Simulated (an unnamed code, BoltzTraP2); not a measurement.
**YRhN2 (invented, alpha-NaFeO2 type): deformation potentials from strained cells**

Wanted: volume and shear deformation potentials of YRhN2 (invented, alpha-NaFeO2 type), with elastic constants from the same runs. The cell was relaxed beforehand at this level; its volume lies 1.1 % under that of the starting entry.

Method: DFT PBEsol, scalar-relativistic, plane waves, PAW, in the unnamed code.

### 1. The starting structure

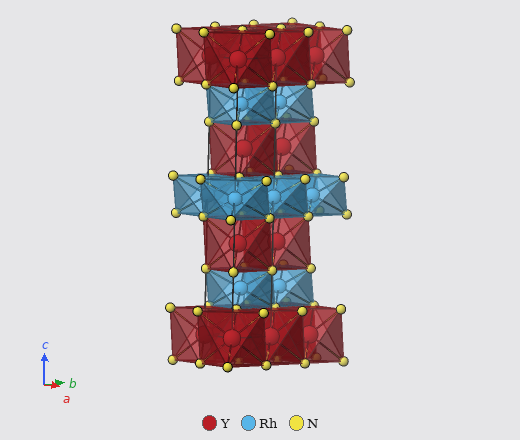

Start, viewed slightly off an axis; yttrium red, rhodium blue, nitrogen yellow. 1×2×1 cells are drawn. This picture shows the conventional cell, with its axes. Some periodic images of atoms are drawn too.

### 2. Tight relaxation

The runs that follow take small differences, which need a base closer to rest than an ordinary relaxation gives.

Input file input.yaml:

```yaml
crystal:
  lattice:
    - [1.66338544, 0.9603558813, 4.6710328872]
    - [-1.66338544, 0.9603558813, 4.6710328872]
    - [0.0, -1.9207122133, 4.6710327945]
  atoms:
    - { symbol: "Y", position: [1.0, 0.0, 0.0] }
    - { symbol: Rh, position: [0.5, 0.5, 0.5] }
    - { symbol: "N", position: [0.2366302716, 0.2366302716, 0.2366302716] }
    - { symbol: "N", position: [0.7633697284, 0.7633697284, 0.7633697284] }
kpoints:
  mp_grid: { grid: [9, 9, 9] }
hamiltonian:
  xc: pbesol
scf:
  occupations: { method: fixed }
output:
  forces: true
  stress: true
  eigenvalues: true
relax:
  adjacent_minimum: "off"
  f_tol: 0.001
  max_steps: 60
  cell: { stress_tol: 0.01 }
```

The run is started by

```
dft run input.yaml --threads 2 --pin off --max-ram 5120MiB --backend cpu --events-out ev --progress --plain --runs-dir out
```

Numbers of over 12 decimals in the logs are rounded to 6 here.

The log of the run:

```text
[...]
cell:  # Å, volume = 44.7711 Å³
    - [1.663482, 0.960412, 4.670583]
    - [-1.663482, 0.960412, 4.670583]
    - [0, -1.920824, 4.670583]
  atoms:
    - { symbol: Y, position: [1.0, -5.551115123125783e-17, 0.0] }
    - { symbol: Rh, position: [0.500000, 0.500000, 0.5] }
    - { symbol: N, position: [0.236623, 0.236623, 0.236623] }
    - { symbol: N, position: [0.763377, 0.763377, 0.763377] }
[key lines of the parts left out:]
SCF converged after 6 iterations
Free energy (F): -10894.075885 eV
Fermi energy:    16.761873 eV
P = ⅓ Tr σ = -0.0032 GPa (-0.032 kbar)
```

Run time: 7.8 s. Hardware: 2 threads of Intel Xeon Platinum 8375C at 2.90GHz (Ice Lake), shared host; peak memory 0.46 GiB.

Little changed from the start: no atom moved by 0.005 Å and no cell edge by 0.1 %.

This step gave:

```
free energy                         : -10894.0759 eV
pressure                            : -0.003226 GPa
energy per atom                     : -2723.5190 eV
volume per atom                     : 11.19 Å³
VBM k                               : 0.2222, 0.2222, 0.4444
CBM k                               : 0, 0, 0
gap on the ground-state mesh        : 1.252 eV
direct gap on the ground-state mesh : 1.312 eV
```

### 3. Effective masses

Central differences along 13 directions give the curvature at each extremum. Two step lengths are used, which the caption names.

Input file input.yaml:

```yaml
crystal:
  lattice:
    - [1.6634818314, 0.9604115329, 4.670583364]
    - [-1.6634818314, 0.9604115329, 4.670583364]
    - [0.0, -1.9208235165, 4.6705832713]
  atoms:
    - { symbol: "Y", position: [1.0, 0.0, 0.0] }
    - { symbol: Rh, position: [0.5, 0.5, 0.5] }
    - { symbol: "N", position: [0.2366227319, 0.2366227319, 0.2366227319] }
    - { symbol: "N", position: [0.7633772681, 0.7633772681, 0.7633772681] }
kpoints:
  mp_grid: { grid: [9, 9, 9] }
hamiltonian:
  xc: pbesol
scf:
  occupations: { method: gaussian, width: 0.01 }
  n_extra_bands: 10
output:
  eigenvalues: true
  eigenstates:
    kpoints:
      - [0.204624078, 0.204624078, -0.523588315]
      - [0.206742089, 0.202506067, -0.523588315]
      - [0.205846912, 0.205846912, -0.526033984]
      - [0.210570849, 0.210570849, -0.517641544]
      - [0.206986412, 0.203991092, -0.525317664]
      - [0.205257064, 0.202261744, -0.521858966]
      - [0.21032674, 0.207331421, -0.519383313]
      - [0.201916735, 0.198921416, -0.527793318]
      [... 257 more points cut here ...]
checkpoint:
  read: start.run
  write: ck
  compress: false
  write_wavefunctions: false
  write_every: 100000
```

The log of the run:

```text
Warning: checkpoint.read: basis.xc_grid differs: saved 2, current 1 (points along each axis for each point of the dense box; where the key is left out runs that use forces, runs that use the stress, dielectric runs by a finite field, finite-displacement phonons, runs of phonons.displacement_patterns under a GGA or a meta-GGA, phonons by method: dfpt, dielectric runs by the response, runs on support functions, runs on [...]
[...]
--- Band table (eV; the first three rows and the last of 85) ---
  k-point 0: bands = [... 15 lower, 15.4209, 15.4209, 16.0950, 16.2047, 18.0141, 18.0141, 21.1741, 21.5798, ... 6 higher]
  k-point 1: bands = [... 15 lower, 14.8182, 15.6790, 15.8444, 16.4122, 18.1702, 18.5680, 20.8483, 21.2944, ... 6 higher]
  k-point 2: bands = [... 15 lower, 14.2130, 15.7100, 15.8656, 16.5626, 18.5143, 18.6106, 20.2611, 21.5156, ... 6 higher]
  k-point 84: bands = [... 15 lower, 14.1468, 14.5436, 14.9413, 16.3776, 19.0284, 19.3445, 19.6935, 20.8602, ... 6 higher]
[key lines of the parts left out:]
SCF converged after 6 iterations
Free energy (F): -10894.075879 eV
Fermi energy:    17.388031 eV
```

Elapsed: 6.2 s, on 2 threads; peak memory 0.47 GiB; 12 s of CPU time.

Numbers from this step:

* gap: 1.165 eV
* least direct gap at the extrema: 1.285 eV

Principal masses from central differences at 0.008 and 0.03 1/Å; none where several bands meet, where no mass tensor could be fitted or where the gap at the point is too small for a parabola. Band extrema:

```
      band             point      k1      k2       k3  valleys in the zone  degeneracy  E - E_VBM (eV)  direct gap there (eV)  m1 (m_e)  m2 (m_e)  m3 (m_e)  DOS mass of one valley (m_e)  conductivity mass (m_e)  non-parabolicity (1/eV)
conduction    (0.2,0.2,0.48)  0.2046  0.2046   0.4764                    6           1           1.165                  1.285     0.282     0.469     0.857                         0.484                    0.439                        -
conduction  (0.22,0.24,0.49)  0.2155  0.2374   0.4931                   12           1           1.177                  1.301     0.286     0.494       9.8                          1.11                    0.533                        -
conduction  (0.29,0.37,0.58)   0.289  0.3724  -0.4238                   12           1             1.2                  1.482     0.255     0.338      18.1                          1.16                    0.432                        -
   valence  (0.22,0.22,0.44)   0.225   0.225   0.4375                    6           1               0                  1.317     0.301     0.522       1.5                         0.618                    0.508                        -
   valence        Γ-S_0 0.62       0  0.2148  -0.2148                    6           1         -0.1893                  1.991     0.314      1.88      6.37                          1.56                    0.775                        -
```

The refined gap is 1.165 eV, 87 meV under the value on the ground-state mesh, which misses an extremum.

### 4. Strained cell: uniform, +0.5 %

Uniform scaling of the cell gives the volume potentials and the stiffness against it.

The cell differs from the one that the last finished run ended in (a 5.050 → 5.075 Å, b 5.050 → 5.075 Å, c 5.050 → 5.075 Å).

Input file input.yaml:

```yaml
crystal:
  lattice:
    - [1.6717992406, 0.9652135906, 4.6939362808]
    - [-1.6717992406, 0.9652135906, 4.6939362808]
    - [0.0, -1.9304276341, 4.6939361877]
  atoms:
    - { symbol: "Y", position: [1.0, 0.0, 0.0] }
    - { symbol: Rh, position: [0.5, 0.5, 0.5] }
    - { symbol: "N", position: [0.2366227319, 0.2366227319, 0.2366227319] }
    - { symbol: "N", position: [0.7633772681, 0.7633772681, 0.7633772681] }
kpoints:
  mp_grid: { grid: [9, 9, 9] }
hamiltonian:
  xc: pbesol
scf:
  occupations: { method: gaussian, width: 0.01 }
  n_extra_bands: 7
output:
  forces: true
  stress: true
  eigenvalues: true
  eigenstates:
    kpoints:
      - [-0.204624078, -0.204624078, -0.476411685]
      - [-0.204624078, -0.476411685, -0.204624078]
      - [-0.476411685, -0.204624078, -0.204624078]
      - [-0.21554559, -0.237365486, -0.493097692]
      - [-0.21554559, -0.493097692, -0.237365486]
      - [-0.237365486, -0.21554559, -0.493097692]
      - [-0.493097692, -0.21554559, -0.237365486]
      - [-0.237365486, -0.493097692, -0.21554559]
      - [-0.493097692, -0.237365486, -0.21554559]
      - [-0.288998519, -0.37236402, 0.423761031]
      - [-0.288998519, 0.423761031, -0.37236402]
      - [-0.37236402, -0.288998519, 0.423761031]
      - [0.423761031, -0.288998519, -0.37236402]
      - [-0.37236402, 0.423761031, -0.288998519]
      - [0.423761031, -0.37236402, -0.288998519]
      - [-0.225012072, -0.225012072, -0.437457123]
      - [-0.225012072, -0.437457123, -0.225012072]
      - [-0.437457123, -0.225012072, -0.225012072]
  write_potential: true
  volumetric_format: npy
relax:
  adjacent_minimum: "off"
  f_tol: 0.002
  max_steps: 30
```

The log of the run:

```text
[...]
--- Relaxed structure (2 steps of the walk, 2 accepted, 0 SCFs on fresh bases) ---
  F+E_penalty+E_count = -10894.06822818 eV   max|allowed force component| = 2.033e-4 eV/Å
  atoms:
    - { symbol: Y, position: [1.0, 0.0, 0.0] }
    - { symbol: Rh, position: [0.500000, 0.500000, 0.500000] }
    - { symbol: N, position: [0.236633, 0.236633, 0.236633] }
    - { symbol: N, position: [0.763367, 0.763367, 0.763367] }
[key lines of the parts left out:]
SCF converged after 7 iterations
Free energy (F): -10894.068228 eV
Fermi energy:    17.071582 eV
P = ⅓ Tr σ = -3.5887 GPa (-35.887 kbar)
```

Elapsed: 5 s, on 2 threads; peak memory 0.46 GiB; 9.5 s of CPU time.

No atom moved by 0.005 Å in the relaxation.

From the run's Fermi level; bands 1 to 19 are filled. Levels at the listed points:

| k1 | k2 | k3 | band 17 (eV) | band 18 (eV) | band 19 (eV) | band 20 (eV) | band 21 (eV) | band 22 (eV) |
| --- | --- | --- | --- | --- | --- | --- | --- | --- |
| -0.2046 | -0.2046 | -0.4764 | -1.686 | -1.48 | -0.7331 | 0.5045 | 0.765 | 3.305 |
| -0.2046 | -0.4764 | -0.2046 | -1.686 | -1.48 | -0.7331 | 0.5045 | 0.765 | 3.305 |
| -0.4764 | -0.2046 | -0.2046 | -1.686 | -1.48 | -0.7331 | 0.5045 | 0.765 | 3.305 |
| -0.2155 | -0.2374 | -0.4931 | -1.74 | -1.476 | -0.7368 | 0.5163 | 0.7533 | 3.347 |
| -0.2155 | -0.4931 | -0.2374 | -1.74 | -1.476 | -0.7368 | 0.5163 | 0.7533 | 3.347 |
| -0.2374 | -0.2155 | -0.4931 | -1.74 | -1.476 | -0.7368 | 0.5163 | 0.7533 | 3.347 |
| -0.4931 | -0.2155 | -0.2374 | -1.74 | -1.476 | -0.7368 | 0.5163 | 0.7533 | 3.347 |
| -0.2374 | -0.4931 | -0.2155 | -1.74 | -1.476 | -0.7368 | 0.5163 | 0.7533 | 3.347 |
| -0.4931 | -0.2374 | -0.2155 | -1.74 | -1.476 | -0.7368 | 0.5163 | 0.7533 | 3.347 |
| -0.289 | -0.3724 | 0.4238 | -2.124 | -1.622 | -0.8914 | 0.5443 | 1.24 | 3.258 |
| -0.289 | 0.4238 | -0.3724 | -2.124 | -1.622 | -0.8914 | 0.5443 | 1.24 | 3.258 |
| -0.3724 | -0.289 | 0.4238 | -2.124 | -1.622 | -0.8914 | 0.5443 | 1.24 | 3.258 |
| 0.4238 | -0.289 | -0.3724 | -2.124 | -1.622 | -0.8914 | 0.5443 | 1.24 | 3.258 |
| -0.3724 | 0.4238 | -0.289 | -2.124 | -1.622 | -0.8914 | 0.5443 | 1.24 | 3.258 |
| 0.4238 | -0.3724 | -0.289 | -2.124 | -1.622 | -0.8914 | 0.5443 | 1.24 | 3.258 |
| -0.225 | -0.225 | -0.4375 | -1.865 | -1.472 | -0.6145 | 0.6824 | 0.72 | 3.314 |
| -0.225 | -0.4375 | -0.225 | -1.865 | -1.472 | -0.6145 | 0.6824 | 0.72 | 3.314 |
| -0.4375 | -0.225 | -0.225 | -1.865 | -1.472 | -0.6145 | 0.6824 | 0.72 | 3.314 |

The pressure is -3.59 GPa.

### 5. Strained cell: uniform, -0.5 %

The same strain reversed: the difference of the two runs gives the linear term.

The cell differs from the one that the last finished run ended in (a 5.075 → 5.025 Å, b 5.075 → 5.025 Å, c 5.075 → 5.025 Å).

input.yaml, as its differences from that of step 4:

```diff
@@ -2,5 +2,5 @@
   lattice:
-    - [1.6717992406, 0.9652135906, 4.6939362808]
-    - [-1.6717992406, 0.9652135906, 4.6939362808]
-    - [0.0, -1.9304276341, 4.6939361877]
+    - [1.6551644222, 0.9556094752, 4.6472304472]
+    - [-1.6551644222, 0.9556094752, 4.6472304472]
+    - [0.0, -1.911219399, 4.647230355]
   atoms:
```

The log of the run:

```text
[...]
Crystal: 4 atoms, lattice volume = 44.103 Å³
Basis set: ecut = 420 eV, 879 PW (Γ), FFT grids on a1−a2, a2, −a2+a3, exchange–correlation on 48×72×48 points (8 copies of the dense FFT grid, shifted against one another)
Bands: 26, of which v1, the nominal top of the filled ones, is band 19 counted from 1 (18 counted from 0)
Symmetry: 12 space group operations
[...]
--- Relaxed structure (1 steps of the walk, 1 accepted, 0 SCFs on fresh bases) ---
  F+E_penalty+E_count = -10894.06800671 eV   max|allowed force component| = 1.026e-3 eV/Å
  atoms:
    - { symbol: Y, position: [1.0, 5.551115123125783e-17, 0.0] }
    - { symbol: Rh, position: [0.5, 0.5, 0.500000] }
    - { symbol: N, position: [0.236623, 0.236623, 0.236623] }
    - { symbol: N, position: [0.763377, 0.763377, 0.763377] }
[key lines of the parts left out:]
SCF converged after 6 iterations
Free energy (F): -10894.068007 eV
Fermi energy:    17.709778 eV
P = ⅓ Tr σ = 3.8535 GPa (38.535 kbar)
```

Wall time 2.8 s (2 threads); peak memory 0.46 GiB; 5.2 s of CPU time.

Hardly anything moved in the relaxation; the energy changed by under 0.2 meV an atom.

From the run's Fermi level; bands 1 to 19 are filled. Levels at the listed points:

```csv
k1,k2,k3,band 17 (eV),band 18 (eV),band 19 (eV),band 20 (eV),band 21 (eV),band 22 (eV)
-0.2046,-0.2046,-0.4764,-1.736,-1.528,-0.7522,0.5812,0.7932,3.373
-0.2046,-0.4764,-0.2046,-1.736,-1.528,-0.7522,0.5812,0.7932,3.373
-0.4764,-0.2046,-0.2046,-1.736,-1.528,-0.7522,0.5812,0.7932,3.373
-0.2155,-0.2374,-0.4931,-1.792,-1.524,-0.7564,0.593,0.7812,3.412
-0.2155,-0.4931,-0.2374,-1.792,-1.524,-0.7564,0.593,0.7812,3.412
-0.2374,-0.2155,-0.4931,-1.792,-1.524,-0.7564,0.593,0.7812,3.412
-0.4931,-0.2155,-0.2374,-1.792,-1.524,-0.7564,0.593,0.7812,3.412
-0.2374,-0.4931,-0.2155,-1.792,-1.524,-0.7564,0.593,0.7812,3.412
-0.4931,-0.2374,-0.2155,-1.792,-1.524,-0.7564,0.593,0.7812,3.412
-0.289,-0.3724,0.4238,-2.188,-1.678,-0.9167,0.6111,1.295,3.296
-0.289,0.4238,-0.3724,-2.188,-1.678,-0.9167,0.6111,1.295,3.296
-0.3724,-0.289,0.4238,-2.188,-1.678,-0.9167,0.6111,1.295,3.296
0.4238,-0.289,-0.3724,-2.188,-1.678,-0.9167,0.6111,1.295,3.296
-0.3724,0.4238,-0.289,-2.188,-1.678,-0.9167,0.6111,1.295,3.296
0.4238,-0.3724,-0.289,-2.188,-1.678,-0.9167,0.6111,1.295,3.296
-0.225,-0.225,-0.4375,-1.922,-1.523,-0.6311,0.7056,0.7937,3.347
-0.225,-0.4375,-0.225,-1.922,-1.523,-0.6311,0.7056,0.7937,3.347
-0.4375,-0.225,-0.225,-1.922,-1.523,-0.6311,0.7056,0.7937,3.347
```

The pressure is 3.85 GPa.

### 6. Strained cell: along x, +0.5 %

A stretch along x gives the potentials and stresses for that axis.

input.yaml, as its differences from that of step 5:

```diff
@@ -2,5 +2,5 @@
   lattice:
-    - [1.6551644222, 0.9556094752, 4.6472304472]
-    - [-1.6551644222, 0.9556094752, 4.6472304472]
-    - [0.0, -1.911219399, 4.647230355]
+    - [1.6717992406, 0.9604115329, 4.670583364]
+    - [-1.6717992406, 0.9604115329, 4.670583364]
+    - [0.0, -1.9208235165, 4.6705832713]
   atoms:
```

The log of the run:

```text
[...]
Crystal: 4 atoms, lattice volume = 44.995 Å³
Basis set: ecut = 420 eV, 893 PW (Γ), FFT grids on a1−a2, a2, −a2+a3, exchange–correlation on 48×72×48 points (8 copies of the dense FFT grid, shifted against one another)
Bands: 26, of which v1, the nominal top of the filled ones, is band 19 counted from 1 (18 counted from 0)
Symmetry: 4 space group operations
[...]
--- Relaxed structure (2 steps of the walk, 2 accepted, 0 SCFs on fresh bases) ---
  F+E_penalty+E_count = -10894.07416318 eV   max|allowed force component| = 3.795e-4 eV/Å
  atoms:
    - { symbol: Y, position: [1.0, -5.551115123125783e-17, 0.0] }
    - { symbol: Rh, position: [0.500000, 0.500000, 0.5] }
    - { symbol: N, position: [0.236617, 0.236617, 0.236577] }
    - { symbol: N, position: [0.763383, 0.763383, 0.763423] }
[key lines of the parts left out:]
SCF converged after 6 iterations
Free energy (F): -10894.074163 eV
Fermi energy:    17.278419 eV
P = ⅓ Tr σ = -1.2878 GPa (-12.878 kbar)
```

Wall time 11 s (2 threads); peak memory 0.53 GiB.

No atom moved by 0.005 Å in the relaxation.

From the run's Fermi level; bands 1 to 19 are filled. Levels at the listed points:

| k1 | k2 | k3 | band 17 (eV) | band 18 (eV) | band 19 (eV) | band 20 (eV) | band 21 (eV) | band 22 (eV) |
| --- | --- | --- | --- | --- | --- | --- | --- | --- |
| -0.2046 | -0.2046 | -0.4764 | -1.696 | -1.497 | -0.7312 | 0.5495 | 0.7662 | 3.358 |
| -0.2046 | -0.4764 | -0.2046 | -1.686 | -1.502 | -0.751 | 0.5147 | 0.7794 | 3.334 |
| -0.4764 | -0.2046 | -0.2046 | -1.686 | -1.502 | -0.751 | 0.5147 | 0.7794 | 3.334 |
| -0.2155 | -0.2374 | -0.4931 | -1.749 | -1.494 | -0.736 | 0.5613 | 0.7547 | 3.399 |
| -0.2155 | -0.4931 | -0.2374 | -1.74 | -1.5 | -0.7535 | 0.5222 | 0.7708 | 3.375 |
| -0.2374 | -0.2155 | -0.4931 | -1.749 | -1.494 | -0.736 | 0.5613 | 0.7547 | 3.399 |
| -0.4931 | -0.2155 | -0.2374 | -1.74 | -1.5 | -0.7535 | 0.5222 | 0.7708 | 3.375 |
| -0.2374 | -0.4931 | -0.2155 | -1.744 | -1.495 | -0.7558 | 0.5318 | 0.7647 | 3.375 |
| -0.4931 | -0.2374 | -0.2155 | -1.744 | -1.495 | -0.7558 | 0.5318 | 0.7647 | 3.375 |
| -0.289 | -0.3724 | 0.4238 | -2.129 | -1.646 | -0.8984 | 0.5785 | 1.257 | 3.287 |
| -0.289 | 0.4238 | -0.3724 | -2.136 | -1.637 | -0.9139 | 0.5387 | 1.269 | 3.266 |
| -0.3724 | -0.289 | 0.4238 | -2.129 | -1.646 | -0.8984 | 0.5785 | 1.257 | 3.287 |
| 0.4238 | -0.289 | -0.3724 | -2.136 | -1.637 | -0.9139 | 0.5387 | 1.269 | 3.266 |
| -0.3724 | 0.4238 | -0.289 | -2.129 | -1.655 | -0.9047 | 0.5734 | 1.251 | 3.276 |
| 0.4238 | -0.3724 | -0.289 | -2.129 | -1.655 | -0.9047 | 0.5734 | 1.251 | 3.276 |
| -0.225 | -0.225 | -0.4375 | -1.874 | -1.492 | -0.6103 | 0.6822 | 0.7634 | 3.343 |
| -0.225 | -0.4375 | -0.225 | -1.869 | -1.494 | -0.6306 | 0.6899 | 0.741 | 3.331 |
| -0.4375 | -0.225 | -0.225 | -1.869 | -1.494 | -0.6306 | 0.6899 | 0.741 | 3.331 |

(Part 1 of 2 ends here.)

[Launcher and loader lines and one remark on files are left out of these logs.]

[Logs are printed without paths, hosts, clocks, repeated set-up lines and the standing remarks that a program may print on its own settings, such as how far it seeks lower states.]

[Hosts, paths, dates, database ids (printed as entryN), source tags and the programs' standing remarks are cut or masked in the printed files.]
